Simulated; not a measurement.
System: the U⁸¹⁺ ion, configuration [Ne] 3s1 (high spin). The calculation used the in-house radial solver at this level: scalar-relativistic Kohn-Sham, PBE, spin-polarised, spherical densities, finite nucleus.

Wanted: the radial probability densities P² of 1s up, 2p up and 3s up.

1s up: outer maximum at 0.00813 bohr, ⟨r⟩ = 0.0136 bohr, 0 nodes, eigenvalue −124.2 keV; 2p up: outer maximum at 0.0409 bohr, ⟨r⟩ = 0.0525 bohr, 0 nodes, eigenvalue −25.87 keV; 3s up: outer maximum at 0.130 bohr, ⟨r⟩ = 0.137 bohr, 2 nodes, eigenvalue −12.14 keV.

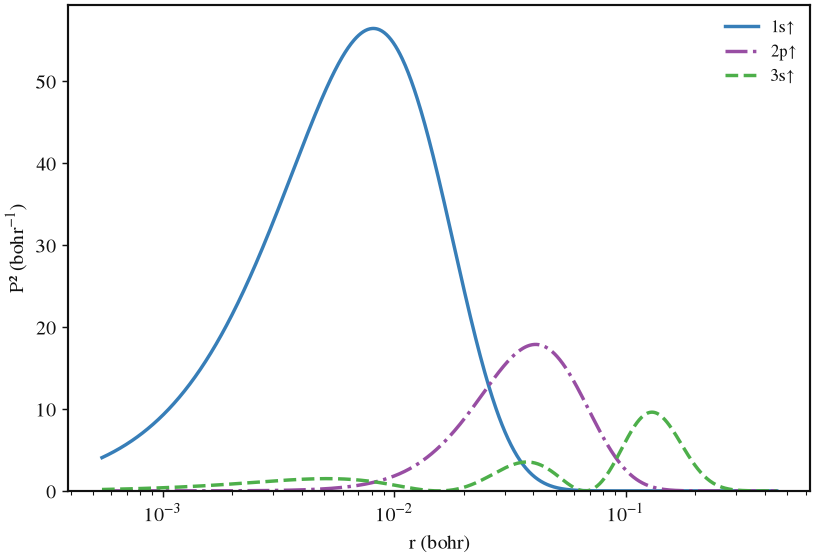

Cost: the run behind this took 0.12 s of wall time on one thread (processor not recorded).
